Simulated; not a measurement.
## Quasiparticle gap of SnSeS (1T monolayer)

How far does one-shot GW move the PBEsol gap of SnSeS (1T monolayer)?

Program: an electronic-structure code. Level of theory: PBEsol, then G0W0 on it, plane waves, PAW. Results are calculated unless marked as measured.

## (1) The starting structure

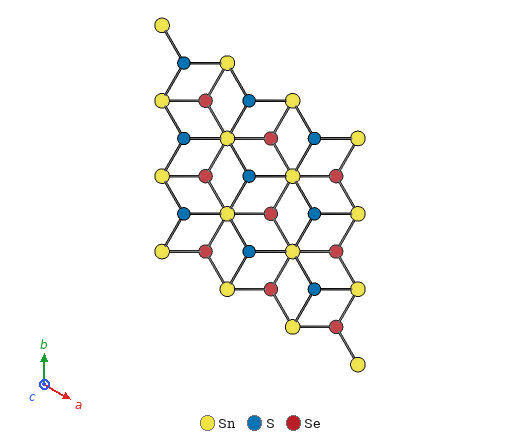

Start, viewed from above; tin yellow, sulfur blue, selenium red. 3×3×1 cells are drawn. Some periodic images of atoms are drawn too.

The cell holds 3 atoms: 1 Sn, 1 S and 1 Se. Cell: a = 3.697 Å, b = 3.697 Å, c = 29.300 Å, α = 90.0°, β = 90.0°, γ = 120.0°. Vacuum lies along c.

The structure was relaxed with PBEsol-D3(BJ). The runs that relaxed it are not among those shown. The Coulomb interaction is cut off across the vacuum.

The logs state that the PAW files were generated under PBE.

## (2) The PBEsol band structure

Levels along a band path and on the mesh show where this functional puts the band edges.

This step: DFT, PBEsol, plane waves, PAW; PAW set soft_1.

The input, input.yaml:

```yaml
crystal:
  lattice:
    - [3.6969607494, 0.0, 0.0]
    - [-1.8484803747, 3.2016619258, 0.0]
    - [0.0, 0.0, 29.3]
  atoms:
    - { symbol: Sn, position: [0.0, 0.0, 0.5026077212] }
    - { symbol: S, position: [0.3333333333, 0.6666666667, 0.5523909744] }
    - { symbol: Se, position: [0.6666666667, 0.3333333333, 0.4476090256] }
  periodic: [true, true, false]
kpoints:
  mp_grid: { grid: [6, 6, 1] }
  band_path:
    path:
      - [0, 0, 0]
      - [0.5, 0, 0]
      - [0.3333333333333, 0.3333333333333, 0]
      - [0, 0, 0]
    npoints: 10
hamiltonian:
  xc: pbesol
  pseudopotentials: { kind: paw, paw: { folder: soft_1 }, xc_functional: pbe }
scf:
  occupations: { method: fermi_dirac, width: 0.02 }
  n_extra_bands: 5
output:
  eigenvalues: true
  write_density: true
  write_potential: true
  elf: true
  volumetric_format: npy
```

Run with:

```
dft run input.yaml --threads 8 --pin off --max-ram 17510MiB --backend cpu --events-out ev --progress --plain --runs-dir out
```

Numbers of over 12 decimals in the logs are rounded to 6 here.

The program printed:

```text
scf.n_extra_bands = 5 over 18 filled bands (N_el = 36.0): the run solves 23 bands
Engine: dft, aarch64-unknown-linux-gnu
Pseudopotentials: kind: paw
Pseudopotential: Sn, paw, valence charge 14, recommended cutoff 420 eV (normal), soft_1/Sn.paw
Pseudopotential: S, paw, valence charge 6, recommended cutoff 420 eV (normal), soft_1/S.paw
Pseudopotential: Se, paw, valence charge 16, recommended cutoff 420 eV (normal), soft_1/Se.paw
Functional definition: PBEsol
  exchange = pbesol_x
  correlation = pbesol_c
Crystal: 3 atoms, lattice volume = 346.807 Å³
Basis set: ecut = 420 eV, 6829 PW (Γ)
Bands: 23, of which v1, the nominal top of the filled ones, is band 18 counted from 1 (17 counted from 0)
Symmetry: 6 space group operations
Space group: P3m1 (ITA 156), of the structure as read, at distance tolerance 7.0e-5 Å
k-points: 7 of 36 (time reversal used)
Non-local potential: Sn, projectors of the file, l = 0: 2, l = 1: 2, l = 2: 2, l = 3: 1
Non-local potential: S, projectors of the file, l = 0: 2, l = 1: 2, l = 2: 1
Non-local potential: Se, projectors of the file, l = 0: 2, l = 1: 2, l = 2: 3, l = 3: 1
PAW form: soft (Blöchl's): semilocal exchange-correlation on the pseudo side does not see the compensation charge
PAW frozen core: Sn, regenerated for the run's functional, and the local potential with it (the file was generated under x = pbe(κ = 0.804, μ = 0.219515), c = pbe(β = 0.066725))
PAW frozen core: S, regenerated for the run's functional, and the local potential with it (the file was generated under x = pbe(κ = 0.804, μ = 0.219515), c = pbe(β = 0.066725))
PAW frozen core: Se, regenerated for the run's functional, and the local potential with it (the file was generated under x = pbe(κ = 0.804, μ = 0.219515), c = pbe(β = 0.066725))
PAW one-centre angular grid: Sn, 590 points (default); XC on 64 Gauss nodes
PAW one-centre angular grid: S, 110 points (default); XC on 64 Gauss nodes
PAW one-centre angular grid: Se, 590 points (default); XC on 64 Gauss nodes
Initial density: superposition of atomic densities (neutral atoms: chi_scale 0, normalization atom)
Initial wavefunctions: pseudopotential atomic-orbital guess
Functional: x = pbesol(κ = 0.804, μ = 0.123457), c = pbesol(β = 0.046)
SCF iter   1: F=—  HF=-12260.394046 eV  |F-HF|=—  |Δ(HF+E_count)|=         —  Δρ=1.57e-2  dr2=1.29e0  ethr=3.10e-3  ⟨swp⟩=17.4  Hψ=1447  notcnv=0
preconditioner: auto → none  [insulator: Δε(μ)=1.172 eV  Ē_g=15.852 eV  σ=0.020 eV  W_gap=1.00  n_scr=16 (ndim 8)  ℏωp=10.2 eV  f_vac=0.762  D(μ)=0.00/eV (n_scr^D=0)  ε∞_Penn≈1.4]
SCF iter   2: F=—  HF=-12260.118383 eV  |F-HF|=—  |Δ(HF+E_count)|=   2.76e-1  Δρ=8.18e-3  dr2=7.13e-1  ethr=3.10e-3  ⟨swp⟩=5.0  Hψ=431  notcnv=0  defer=7
SCF iter   3: F=—  HF=-12260.197619 eV  |F-HF|=—  |Δ(HF+E_count)|=   7.92e-2  Δρ=7.12e-3  dr2=1.74e0  ethr=1.98e-3  ⟨swp⟩=5.3  Hψ=317  notcnv=0  defer=7  recentre
SCF iter   4: F=—  HF=-12260.029787 eV  |F-HF|=—  |Δ(HF+E_count)|=   1.68e-1  Δρ=4.21e-3  dr2=1.88e-1  ethr=1.98e-3  ⟨swp⟩=4.4  Hψ=294  notcnv=0  defer=6
SCF iter   5: F=—  HF=-12260.008779 eV  |F-HF|=—  |Δ(HF+E_count)|=   2.10e-2  Δρ=1.78e-3  dr2=7.60e-3  ethr=5.22e-4  ⟨swp⟩=3.3  Hψ=261  notcnv=0  defer=6
SCF iter   6: F=—  HF=-12260.008030 eV  |F-HF|=—  |Δ(HF+E_count)|=   7.50e-4  Δρ=2.31e-4  dr2=2.30e-4  ethr=2.11e-5  ⟨swp⟩=3.4  Hψ=328  notcnv=0  defer=6
SCF iter   7: F=—  HF=-12260.008022 eV  |F-HF|=—  |Δ(HF+E_count)|=   7.90e-6  Δρ=8.21e-5  dr2=1.06e-5  ethr=6.39e-7  ⟨swp⟩=3.0  Hψ=288  notcnv=0  defer=6
SCF iter   8: F=—  HF=-12260.008007 eV  |F-HF|=—  |Δ(HF+E_count)|=   1.50e-5  Δρ=1.99e-5  dr2=2.43e-6  ethr=2.94e-8  ⟨swp⟩=3.3  Hψ=347  notcnv=0  defer=6
SCF iter   9: F=-12260.008006 eV  HF=-12260.008006 eV  |F-HF|=5.17e-9  |Δ(HF+E_count)|=   4.58e-7  Δρ=4.95e-6  dr2=5.33e-8  ethr=2.78e-10  ⟨swp⟩=13.4  Hψ=941  notcnv=0
SCF 1 converged in 9 iterations: F = -12260.008006 eV  dr2 = 5.33e-8
  greatest PAW one-centre occupation: 1.000 electrons in one spin orbital (limit 2), on the Se atom at site 2 (counted from 0), in its partial waves of l = 2
NSCF: frozen V_eff on 31 k-points
WARN: The output density's exchange-correlation potential varies sharply where the density is thin. Do not read a vacuum level from v_tot or v_xc, or from such a field of the output density. On a cell that repeats whose density bears no net charge and no dipole along the vacuum's axis use v_es (v_loc + v_h of the components); under efield.dipole_correction with no amplitude use v_es + v_field, which holds any externa [...]
SCF converged after 9 iterations
Free energy (F): -12260.008006 eV
Harris-Foulkes:  -12260.008006 eV  (|F-HF|=5.17e-9)
Internal energy: -12260.008006 eV  (E = F + TS)
E sigma→0 (E₀):  -12260.008006 eV
Fermi energy:    -5.645603 eV
--- Per-component energies (eV) ---
  E_band       = -980.390283
  E_kinetic    = 385.380309
  E_local      = -62340.012837  (includes V_loc(G=0)·N_el)
  E_nonlocal   = -170.927191
  E_hartree    = 30961.707637
  E_xc         = -296.535638
  E_vxc        = -252.460637  (∫ρ·V_xc dr)
  E_paw        = -6976.797226  (= ΣΔE_a)
  E_vpaw       = -525.779657  (= ΣTr[D̂ρ^β])
  E_aug_tail   = -0.000085  (compensation charges beyond the density's cutoff)
  E_ewald      = 26175.821784
  E_core_change = 1.355241  (= ΣΔE_core)
  E_smearing   = -0.000000  (= −TS)
  E_closure    = -0.000000  (closes the sum)
  Σ components = -12260.008006   (vs F -12260.008006, Δ=0.00e0)
--- Band table (eV; the first three rows and the last of 7) ---
  k-point 0: bands = [... 14 lower, -7.0471, -7.0471, -6.0781, -6.0781, -4.2634, -2.8130, -1.2580, -1.2580, ... 1 higher]
  k-point 1: bands = [... 14 lower, -7.5830, -7.4886, -7.2647, -6.1714, -3.6610, -2.0459, -0.9646 (-0.9646°), -0.6677, ... 1 higher]
  k-point 2: bands = [... 14 lower, -8.6083, -8.3516, -7.0431, -6.4390, -4.6533, -1.8075, -0.6120, -0.1124, ... 1 higher]
  k-point 6: bands = [... 14 lower, -9.9828, -9.7087, -7.2467, -7.0839, -4.0979, -0.7551, -0.6508, 0.7298, ... 1 higher]
  ° read free of the cell's end (the report's vacuum.weakly_bound_levels)
```

The job ended after 3.1 s (8 threads of Arm Neoverse V1, shared host; peak memory 0.72 GiB).

This step gave:

* filled bands: 18
* gap: 0.8725 eV
* valence top at: Γ
* conduction bottom at: M
* least direct gap: 1.368 eV
* cell height: 29.30 Å
* thickness between outer atoms: 3.070 Å
* ionisation potential (top face): 6.234 eV
* electron affinity (top face): 5.361 eV

Over mesh and path the gap is 0.872 eV, from k = Γ to k = (0.500, 0.000, 0.000). The least direct gap found is 1.368 eV, at k = (0.500, 0.000, 0.000). The program's warnings for this run: xc potential rough in thin density.

The electronic bands at the labelled points (eV, zero at the top of the highest nominally filled band):

```tsv
point	band 15	band 16	band 17	band 18	band 19	band 20	band 21	band 22
Γ	-0.97	-0.97	0.00	0.00	1.81	3.27	4.82	4.82
M	-2.58	-2.56	-0.94	-0.50	0.87	4.12	5.44	5.63
K	-3.90	-3.63	-1.17	-1.01	1.98	5.32	5.43	6.81
Γ	-0.97	-0.97	0.00	0.00	1.81	3.27	4.82	4.82
```

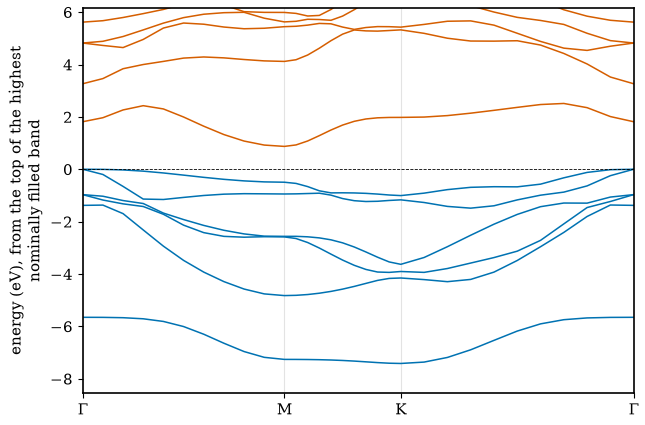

Electronic bands along the path; lines of filled and empty bands in two colours.

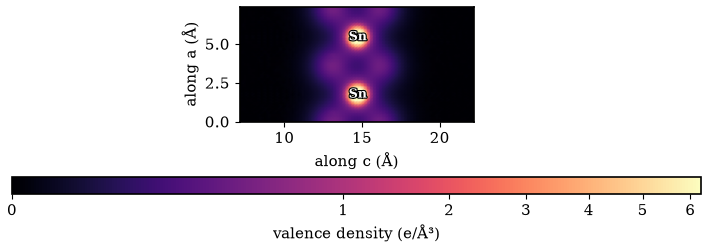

Valence density in the ca plane at fractional y = 0.000, with atoms of Sn within 0.2 Å of it. It is the smooth field of the valence electrons, not physical close to the nuclei. The map starts off the cell's origin, so that atoms lie inside it. The colour scale is stretched toward low values. The far vacuum is left out of the map.

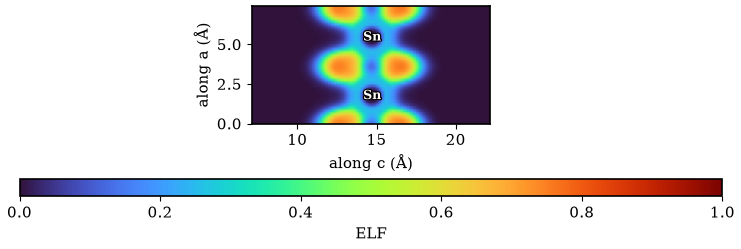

ELF in the ca plane at fractional y = 0.000, with atoms of Sn within 0.2 Å of it. It is the smooth field of the valence electrons, not physical close to the nuclei. The map starts off the cell's origin, so that atoms lie inside it. The far vacuum is left out of the map.

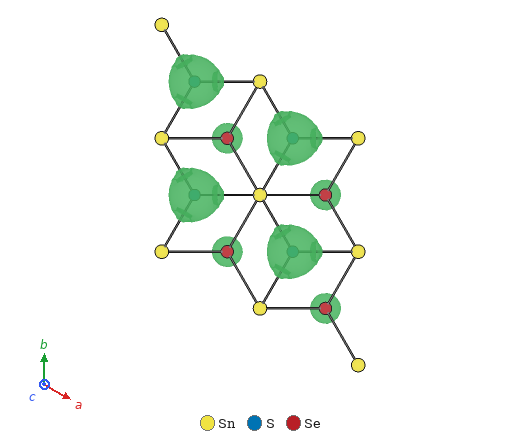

Surface of ELF = 0.85. 2×2×1 cells are drawn.

## (3) One-shot GW

G0W0 replaces the xc potential by a self-energy built once from the orbitals of the start. Levels are corrected in the window of bands that the input names, at points of the mesh.

This step: G0W0 on PBEsol, plane waves, PAW; PAW set soft_1.

input.yaml, the sections that differ from step 2:

```yaml
kpoints:
  mp_grid: { grid: [6, 6, 1] }
scf:
  occupations: { method: fixed }
  convergence: { dr2_threshold: 1.0e-10 }
gw:
  n_empty_bands: 511
  ecut_chi: 75.0
  qp_bands: [v2, c2]
  qp_kpoints: band_edges
  screening: { model: contour_deformation }
# crystal, hamiltonian: as in step 2
# output: removed
```

The program printed:

```text
[...]
Crystal: 3 atoms, lattice volume = 346.807 Å³
Basis set: ecut = 420 eV, 6829 PW (Γ)
Bands: 22, of which v1, the nominal top of the filled ones, is band 18 counted from 1 (17 counted from 0)
Symmetry: 6 space group operations
[...]
k-points: 7 of 36 (time reversal used)
[...]
SCF iter   1: F=—  HF=-12260.395290 eV  |F-HF|=—  |Δ(HF+E_count)|=         —  Δρ=1.55e-2  dr2=1.25e0  ethr=3.10e-3  ⟨swp⟩=7.3  Hψ=817  notcnv=0  defer=13
[...]
SCF iter  12: F=-12260.008006 eV  HF=-12260.008006 eV  |F-HF|=3.09e-11  |Δ(HF+E_count)|=  1.07e-10  Δρ=7.26e-8  dr2=4.83e-11  ethr=1.00e-12  ⟨swp⟩=16.4  Hψ=940  notcnv=0
SCF 1 converged in 12 iterations: F = -12260.008006 eV  dr2 = 4.83e-11
[...]
NSCF: frozen V_eff on 7 k-points
G₀W₀ screening: q 1/7
[... further progress lines ...]
SCF converged after 12 iterations
Free energy (F): -12260.008006 eV
[...]
Internal energy: -12260.008006 eV  (E = F + TS)
E sigma→0 (E₀):  -12260.008006 eV
Fermi energy:    -6.078010 eV
[...]
--- Band table (eV; the first three rows and the last of 7) ---
  k-point 0: bands = [... 14 lower, -7.0469, -7.0469, -6.0780, -6.0780, -4.2632, -2.8129, -1.2579, -1.2579]
  k-point 1: bands = [... 14 lower, -7.5829, -7.4885, -7.2646, -6.1713, -3.6608, -2.0458, -0.9645, -0.6676]
  k-point 2: bands = [... 14 lower, -8.6082, -8.3514, -7.0430, -6.4389, -4.6532, -1.8074, -0.6119, -0.1123]
  k-point 6: bands = [... 14 lower, -9.9828, -9.7086, -7.2466, -7.0838, -4.0978, -0.7550, -0.6507, 0.7299]
--- G₀W₀: contour deformation, 7 samples at zero and on the imaginary axis and 3 off it, 36 q-points, 511 empty bands' worth ---
  eigenvalues of the whole cell's RPA ε∞ on this k-mesh (on a slab, of 1 + 4πα/V) = 1.1646, 3.0011, 3.0011; static W/v taken at q = 0 is 0.535199
  gw.qp_kpoints: band_edges: 6 of 7 stored k-points solved, in 1 pass; an edge of the gap read off the rows below is read off those points alone
    valence top: of the k-points left out ik 5 came nearest to being solved in a further pass, in band 18 (counted from 1, as in the quasiparticle table): it holds the edge there only if its correction is more favourable than any solved in that band by at least 0.758 eV; those differ by 0.102 eV
    conduction bottom: of the k-points left out ik 5 came nearest to being solved in a further pass, in band 19 (counted from 1, as in the quasiparticle table): it holds the edge there only if its correction is more favourable than any solved in that band by at least 0.939 eV; those differ by 0.106 eV
    ik  band        ε_KS         Σx   Σc(E_QP)       V_xc       Z   E_QP_lin       E_QP  E_QP is
     0    17     -6.0780   -17.7484     1.4961   -15.7776  0.7291    -6.5603    -6.5527  root
     0    18     -6.0780   -17.7484     1.4961   -15.7776  0.7291    -6.5603    -6.5527  root
     0    19     -4.2632   -11.0286    -3.0732   -14.7988  0.7672    -3.5462    -3.5663  root
     0    20     -2.8129    -8.3143    -3.7398   -12.7581  0.7720    -2.0930    -2.1089  root
     1    17     -7.2646   -16.9155     2.1860   -14.1238  0.7053    -7.8897    -7.8704  root
     1    18     -6.1713   -17.7678     1.5610   -15.7278  0.7256    -6.6580    -6.6502  root
     1    19     -3.6608   -11.6205    -3.3136   -15.6844  0.7404    -2.8883    -2.9106  root
     1    20     -2.0458    -7.8837    -3.7617   -12.3088  0.7698    -1.3697    -1.3823  root
     2    17     -7.0430   -17.3909     2.1666   -14.6191  0.7090    -7.6654    -7.6482  root
     2    18     -6.4389   -17.7434     1.6949   -15.5493  0.7198    -6.9476    -6.9380  root
     2    19     -4.6532   -10.6292    -3.0882   -14.4054  0.7510    -3.9508    -3.9652  root
     2    20     -1.8074    -7.8784    -3.8318   -12.3837  0.7604    -1.1240    -1.1339  root
     3    17     -7.0226   -17.3823     2.0925   -14.6957  0.7086    -7.6302    -7.6166  root
     3    18     -6.5734   -17.7399     1.7579   -15.4745  0.7161    -7.0906    -7.0809  root
     3    19     -5.2055   -10.6323    -2.8655   -14.1456  0.7532    -4.5461    -4.5577  root
     3    20     -1.9598    -7.7126    -3.8290   -12.2109  0.7708    -1.2774    -1.2905  root
     4    17     -7.2484   -16.9285     1.9324   -14.4646  0.7035    -7.7931    -7.7799  root
     4    18     -6.7498   -17.3467     1.9338   -14.8463  0.7160    -7.3298    -7.3164  root
     4    19     -3.7147   -11.7740    -3.3223   -15.8503  0.7325    -2.9371    -2.9607  root
     4    20     -1.1702    -7.7308    -4.0238   -12.4499  0.7630    -0.4558    -0.4749  root
     6    17     -7.2466   -17.3655     2.2604   -14.5318  0.6965    -7.8336    -7.8199  root
     6    18     -7.0838   -17.2334     1.9904   -14.6667  0.7098    -7.6737    -7.6601  root
     6    19     -4.0978   -11.0314    -3.2207   -14.9762  0.7381    -3.3548    -3.3737  root
     6    20     -0.7550    -7.8769    -4.0416   -12.5893  0.7517    -0.0657    -0.0843  root
```

Elapsed: 4.4 min, on 8 threads; peak memory 8.6 GiB; 33 min of CPU time.

Numbers from this step:

| Quantity | Value |
| --- | --- |
| bands summed | 529 |
| plane waves in the screening matrix | 539 |
| q-points in the mesh | 36 |
| G0W0 gap over the corrected points | 1.995 eV |
| k of the valence top | 0, 0, 0 |
| k of the conduction bottom | 0, -0.5, 0 |
| starting gap on the mesh | 0.8725 eV |
| Z at the valence top | 0.7291 |
| Z at the conduction bottom | 0.7532 |
| least direct G0W0 gap over the corrected points | 2.523 eV |

Over 6 of 7 irreducible mesh points the G0W0 gap is 1.995 eV, from k = Γ to k = (0.000, -0.500, 0.000). The PBEsol gap of this run on the mesh is 0.873 eV. The two states that bound the G0W0 gap lie that far apart at the start, so the correction of the gap is 1.995 − 0.873 = +1.122 eV.

Labels follow the order of the start: v1 is the top filled band, c1 the lowest empty one; levels that stay degenerate share a row, the window can cut a multiplet, doubted levels are not marked in this list, bands outside the window were not corrected, and the list may be a part of the corrected levels. Levels before and after the correction, in eV, zero at the valence-band top of each column:

```tsv
	conduction bottom	valence top
Kohn-Sham	0.87	0.00
G0W0	2.00	0.00
```

```tsv
	level	occupation	energy (eV)
Kohn-Sham	Γ v2-v1	2	0.000
Kohn-Sham	Γ c1	0	1.815
Kohn-Sham	Γ c2	0	3.265
Kohn-Sham	(0 -0.5 0) v2	2	-0.945
Kohn-Sham	(0 -0.5 0) v1	2	-0.495
Kohn-Sham	(0 -0.5 0) c1	0	0.873
Kohn-Sham	(0 -0.5 0) c2	0	4.118
G0W0	Γ v2-v1	2	0.000
G0W0	Γ c1	0	2.986
G0W0	Γ c2	0	4.444
G0W0	(0 -0.5 0) v2	2	-1.064
G0W0	(0 -0.5 0) v1	2	-0.528
G0W0	(0 -0.5 0) c1	0	1.995
G0W0	(0 -0.5 0) c2	0	5.262
```

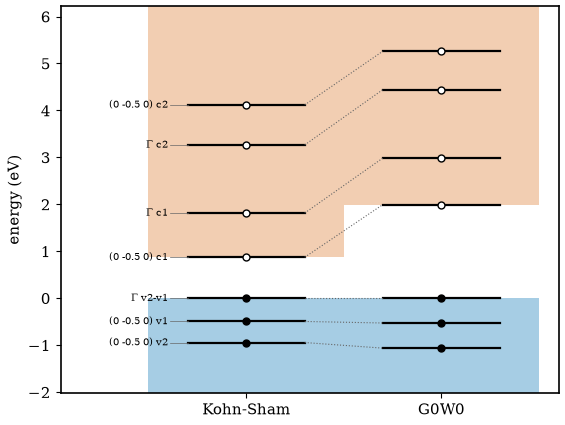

Levels before and after the correction. Shaded: valence and conduction bands. Filled marks are occupied levels, open marks empty ones.

The parts of the quasiparticle energy for the two states that bound the G0W0 gap, in eV on the run's own scale (QP = start + Σx + Σc − Vxc, with Σc at the quasiparticle energy):

```tsv
edge	k	band	start	Σx	Σc	Vxc	Z	QP
valence top	Γ	17	−6.078	−17.748	1.496	−15.778	0.729	−6.553
conduction bottom	(0.000, -0.500, 0.000)	19	−5.205	−10.632	−2.865	−14.146	0.753	−4.558
```

[end of part 1 of 2]

[Paths, hosts, dates, memory and timing lines, banners, echoed tables and standing remarks are left out of the program output.]

[Logs are printed without paths, hosts, clocks, repeated set-up lines and the standing remarks that a program may print on its own settings, such as how far it seeks lower states.]

[Runs of the session that timed out or met a known fault of the program may be left out.]

[Cells called generated may have been cut or substituted from an entry of the Crystallography Open Database or the Materials Project.]

[Hosts, paths, dates, database ids (printed as entryN), source tags and the programs' standing remarks are cut or masked in the printed files.]
